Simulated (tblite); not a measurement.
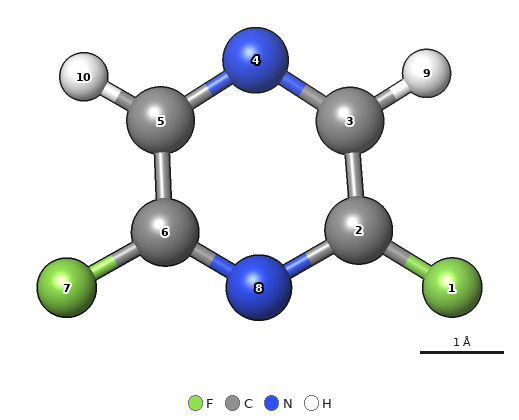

**Figure 1.** The input geometry (ball-and-stick view, seen on its broad side; atoms are numbered from 1 in the order of the input).

## Run report: C₄H₂F₂N₂, geometry relaxation

C₄H₂F₂N₂ (2,6-difluoropyrazine), SMILES Fc1cncc(F)n1, computed with GFN2-xTB geometry optimisation, gas phase (tblite 0.8.0).

Input file:
```
{"job": {"xc": "GFN2-xTB", "basis": "xTB", "kind": "relax"}, "charge": 0, "multiplicity": 1}
F     -2.329500    -1.357300     0.124500
C     -1.206200    -0.657900     0.021700
C     -1.126800     0.686400    -0.012900
N      0.006200     1.429300    -0.129400
C      1.169200     0.715600    -0.047900
C      1.138800    -0.656000    -0.001400
F      2.344300    -1.320800     0.011600
N      0.013800    -1.334300     0.095200
H     -2.064600     1.257900    -0.037800
H      2.090400     1.255700    -0.113700
```

The first line tells a small driver script what to run in tblite; the rest is the geometry in Å.

Command:
```bash
OMP_NUM_THREADS=1 python <driver script> task.json out
```

Output:
```
step      E/eV     max force
  0    -676.39233    4.160
  1    -676.69852    1.646
  2    -676.79677    1.018
  3    -676.85275    0.464
  4    -676.86341    0.303
  5    -676.86983    0.203
  6    -676.87364    0.153
  7    -676.87521    0.111
  8    -676.87599    0.103
  9    -676.87688    0.096
 10    -676.87753    0.073
 11    -676.87781    0.038
 12    -676.87790    0.022
 13    -676.87793    0.018
 14    -676.87796    0.014
 15    -676.87797    0.009
 16    -676.87798    0.008
 17    -676.87798    0.005
 18    -676.87798    0.003
```

Trajectory as extended XYZ (Å, eV, eV/Å), 10 of the 12 frames kept, from step=0 to step=18:
```
10
Properties=species:S:1:pos:R:3:forces:R:3 step=0 energy=-676.39233
F    -2.3295   -1.3573    0.1245    0.6630   0.2240  -0.1090
C    -1.2062   -0.6579    0.0217    3.4850  -2.1350   0.7740
C    -1.1268    0.6864   -0.0129   -0.4250   3.0200  -0.7320
N     0.0062    1.4293   -0.1294    0.6390  -2.6480   0.8410
C     1.1692    0.7156   -0.0479   -1.7680   1.9560  -0.7030
C     1.1388   -0.6560   -0.0014   -0.1240  -1.1090   0.4350
F     2.3443   -1.3208    0.0116   -1.6200   0.3870   0.0540
N     0.0138   -1.3343    0.0952   -1.4800   0.0230  -0.5370
H    -2.0646    1.2579   -0.0378    0.4320   0.0020  -0.0170
H     2.0904    1.2557   -0.1137    0.1990   0.2810  -0.0050
10
Properties=species:S:1:pos:R:3:forces:R:3 step=1 energy=-676.69852
F    -2.3201   -1.3541    0.1229    0.9490   0.2020  -0.0930
C    -1.1565   -0.6884    0.0328    0.6090   1.4410   0.4000
C    -1.1329    0.7296   -0.0233    0.1720  -1.2000  -0.3110
N     0.0154    1.3915   -0.1174   -0.9970   0.3670   0.3820
C     1.1440    0.7436   -0.0580    0.7050  -1.4600  -0.2840
C     1.1371   -0.6718    0.0048   -0.3940   0.8790   0.1810
F     2.3211   -1.3153    0.0124   -1.0570  -0.0040   0.0700
N    -0.0074   -1.3340    0.0876    0.4850  -0.9390  -0.2800
H    -2.0584    1.2579   -0.0381   -0.2610   0.5000  -0.0600
H     2.0932    1.2597   -0.1138   -0.2110   0.2130  -0.0050
10
Properties=species:S:1:pos:R:3:forces:R:3 step=3 energy=-676.85275
F    -2.2763   -1.3421    0.1188    0.4430   0.0270  -0.0140
C    -1.1231   -0.6686    0.0511    0.0860  -0.2610   0.0510
C    -1.1361    0.7156   -0.0369    0.0850   0.1980   0.0190
N     0.0011    1.3883   -0.1002    0.1010   0.1370   0.0460
C     1.1465    0.7204   -0.0716   -0.2150   0.4090  -0.0370
C     1.1216   -0.6589    0.0127   -0.1340  -0.3060  -0.0350
F     2.2767   -1.3159    0.0155   -0.1490  -0.2800   0.0590
N     0.0024   -1.3604    0.0752    0.0180   0.0100  -0.0240
H    -2.0613    1.2727   -0.0405    0.0650   0.0670  -0.0520
H     2.0841    1.2676   -0.1141   -0.3000  -0.0020  -0.0130
10
Properties=species:S:1:pos:R:3:forces:R:3 step=6 energy=-676.87364
F    -2.2461   -1.3455    0.1180   -0.0710  -0.1340   0.0200
C    -1.1093   -0.6676    0.0552    0.0030   0.1130  -0.0570
C    -1.1318    0.7216   -0.0359   -0.0040  -0.0090   0.0630
N     0.0002    1.4020   -0.0949   -0.0200   0.0310  -0.0120
C     1.1343    0.7266   -0.0745    0.0290  -0.1290   0.0380
C     1.1153   -0.6639    0.0097    0.1120   0.0780  -0.0430
F     2.2590   -1.3381    0.0206    0.0000  -0.1050   0.0190
N     0.0061   -1.3684    0.0724   -0.0330   0.0630   0.0170
H    -2.0558    1.2794   -0.0451    0.0150   0.0100  -0.0240
H     2.0637    1.2724   -0.1156   -0.0310   0.0810  -0.0210
10
Properties=species:S:1:pos:R:3:forces:R:3 step=8 energy=-676.87599
F    -2.2446   -1.3523    0.1189    0.0210  -0.0190   0.0030
C    -1.1096   -0.6650    0.0527   -0.0230  -0.0020   0.0070
C    -1.1310    0.7244   -0.0323   -0.0390  -0.0180  -0.0020
N     0.0002    1.4050   -0.0951    0.0250  -0.0960   0.0290
C     1.1336    0.7251   -0.0728    0.0600   0.0000  -0.0100
C     1.1187   -0.6639    0.0070    0.0160  -0.0030   0.0160
F     2.2578   -1.3474    0.0224   -0.0260  -0.0300   0.0060
N     0.0060   -1.3648    0.0731   -0.0160   0.0520  -0.0210
H    -2.0541    1.2807   -0.0470   -0.0320   0.0420  -0.0100
H     2.0585    1.2769   -0.1169    0.0140   0.0740  -0.0170
10
Properties=species:S:1:pos:R:3:forces:R:3 step=9 energy=-676.87688
F    -2.2437   -1.3560    0.1194    0.0420   0.0150  -0.0040
C    -1.1106   -0.6637    0.0517   -0.0300  -0.0530   0.0290
C    -1.1318    0.7250   -0.0308   -0.0420  -0.0050  -0.0250
N     0.0006    1.4030   -0.0942    0.0400  -0.0810   0.0330
C     1.1355    0.7241   -0.0724    0.0250   0.0570  -0.0200
C     1.1207   -0.6639    0.0064   -0.0220  -0.0300   0.0290
F     2.2566   -1.3522    0.0233   -0.0160  -0.0200   0.0020
N     0.0057   -1.3614    0.0727   -0.0010   0.0130  -0.0260
H    -2.0544    1.2825   -0.0481   -0.0240   0.0440  -0.0030
H     2.0570    1.2811   -0.1180    0.0280   0.0600  -0.0140
10
Properties=species:S:1:pos:R:3:forces:R:3 step=11 energy=-676.87781
F    -2.2412   -1.3601    0.1198   -0.0060   0.0030  -0.0050
C    -1.1123   -0.6633    0.0520   -0.0050  -0.0340   0.0170
C    -1.1343    0.7252   -0.0302   -0.0050  -0.0060  -0.0190
N     0.0017    1.3981   -0.0918    0.0030   0.0070   0.0070
C     1.1389    0.7241   -0.0727   -0.0100   0.0330  -0.0030
C     1.1223   -0.6643    0.0068   -0.0110  -0.0090   0.0130
F     2.2540   -1.3590    0.0245    0.0030  -0.0090  -0.0010
N     0.0055   -1.3579    0.0711    0.0020  -0.0270  -0.0070
H    -2.0555    1.2867   -0.0496    0.0120   0.0220   0.0050
H     2.0563    1.2891   -0.1200    0.0160   0.0210  -0.0070
10
Properties=species:S:1:pos:R:3:forces:R:3 step=14 energy=-676.87796
F    -2.2418   -1.3606    0.1195   -0.0060  -0.0030  -0.0020
C    -1.1125   -0.6647    0.0528   -0.0010   0.0020  -0.0050
C    -1.1345    0.7243   -0.0312    0.0050  -0.0060   0.0030
N     0.0014    1.3981   -0.0913   -0.0040  -0.0020  -0.0050
C     1.1392    0.7252   -0.0727    0.0020  -0.0080   0.0050
C     1.1220   -0.6643    0.0076    0.0010   0.0060  -0.0010
F     2.2536   -1.3600    0.0245   -0.0040   0.0050  -0.0010
N     0.0057   -1.3591    0.0706    0.0010   0.0030   0.0050
H    -2.0545    1.2886   -0.0493    0.0140   0.0020   0.0030
H     2.0569    1.2912   -0.1206   -0.0090   0.0010  -0.0030
10
Properties=species:S:1:pos:R:3:forces:R:3 step=16 energy=-676.87798
F    -2.2423   -1.3610    0.1192    0.0050   0.0020  -0.0030
C    -1.1127   -0.6651    0.0527   -0.0010   0.0000  -0.0020
C    -1.1343    0.7239   -0.0312   -0.0010   0.0000   0.0020
N     0.0013    1.3980   -0.0915    0.0040  -0.0070  -0.0010
C     1.1392    0.7252   -0.0724    0.0000   0.0000  -0.0010
C     1.1220   -0.6641    0.0077   -0.0020  -0.0020   0.0010
F     2.2534   -1.3600    0.0245   -0.0010   0.0050   0.0000
N     0.0058   -1.3591    0.0709   -0.0020   0.0030   0.0020
H    -2.0533    1.2892   -0.0491    0.0030   0.0010   0.0020
H     2.0565    1.2917   -0.1210   -0.0050   0.0000  -0.0010
10
Properties=species:S:1:pos:R:3:forces:R:3 step=18 energy=-676.87798
F    -2.2422   -1.3611    0.1190    0.0010  -0.0010  -0.0030
C    -1.1128   -0.6651    0.0526    0.0000   0.0000   0.0010
C    -1.1342    0.7238   -0.0310   -0.0010   0.0020   0.0010
N     0.0014    1.3977   -0.0915    0.0010   0.0000   0.0000
C     1.1392    0.7251   -0.0724   -0.0010   0.0000  -0.0020
C     1.1219   -0.6641    0.0078    0.0000  -0.0020   0.0010
F     2.2533   -1.3599    0.0245    0.0020   0.0010   0.0010
N     0.0057   -1.3591    0.0710   -0.0010  -0.0020   0.0010
H    -2.0530    1.2894   -0.0490   -0.0010   0.0020   0.0010
H     2.0562    1.2919   -0.1211    0.0000   0.0000  -0.0010
```

Summary:

- outcome: converged
- total energy: −676.8780 eV
- hardware: 1 CPU thread, shared host
- peak memory: 0.17 GiB

Run time: the GFN2-xTB geometry optimisation behind this (10 atoms in its input) took 0.12 s on one thread of Arm Neoverse V1. The machine was shared, so the time is rough.
